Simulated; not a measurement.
# States layer by layer in Te/Nb(110)

The density of states of Te/Nb(110), projected onto the atoms of each layer (LDA, 6 × 6 k-points in the plane). Symbols along the top name the layers, the dashed line is the Fermi level. The brightest or darkest 1 % of values share one colour.

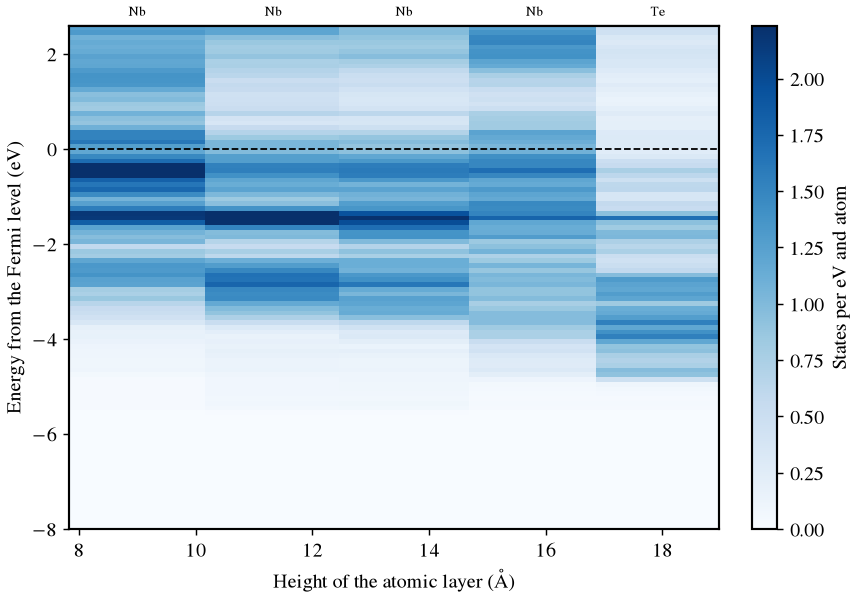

The filled Te states in this window gather around −3.7 eV: 41 % of them lie within 0.75 eV of it. Within 1 eV of the Fermi level the Nb layer at 9.0 Å has the most states, 1.53 per eV and atom, and the Te layer at 17.9 Å the fewest, 0.38. There is one Te atom to 15.4 Å² of surface. Te sits on the upper face alone, in hollows; whether it would rather sit elsewhere isn't told here. The lower face is bare. Only some of the empty bands were computed, so the map stops below the last of them and may lack states near its top. Spin–orbit coupling is left out.

Run time: 6.9 min on 4 threads of Arm Neoverse V2, shared host (relaxation of atoms and DOS, LDA, Nb8Te, 18 atoms, k-mesh 6×6×1, cutoff 420 eV).
